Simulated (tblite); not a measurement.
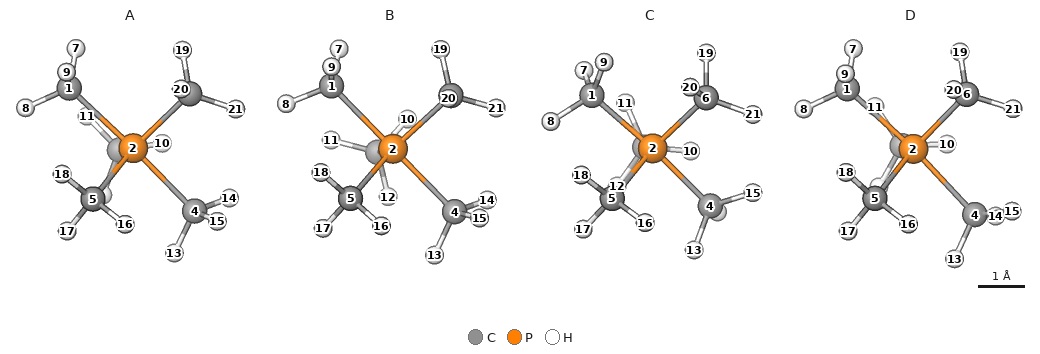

4 geometries from one relaxation of C5H15P, in shuffled order. The picture is a ball-and-stick view, seen from a free direction.

Theory: GFN2-xTB geometry optimisation, gas phase (tblite). 

Q: Put them in the order of the run, from the start to the converged end.

A: C, D, A, B. They are steps 0, 22, 63, 137, at +166.4 kJ/mol, +20.7 kJ/mol, +1.51 kJ/mol relative to the last. The energy falls by 166.4 kJ/mol in 137 geometry steps. An H atom moves most after the best rigid fit: 1.12 Å. By element the largest moves are H 1.12 Å, C 0.21 Å, P 0.01 Å. Among the contacts that change: C–P 1.799 → 1.955 Å, C–P 1.822 → 1.954 Å, C–P 1.789 → 1.857 Å, C–P 1.826 → 1.857 Å. Bond angles that change, for instance: H–C–H 105.1° → 110.5°, H–C–H 113.6° → 108.5°, C–P–C 85.8° → 90.1°. Among other motions, groups turn about C–P by about 55°, C–P by about 20°. Cost: 1.1 s on 1 thread of Arm Neoverse V1 (shared host).
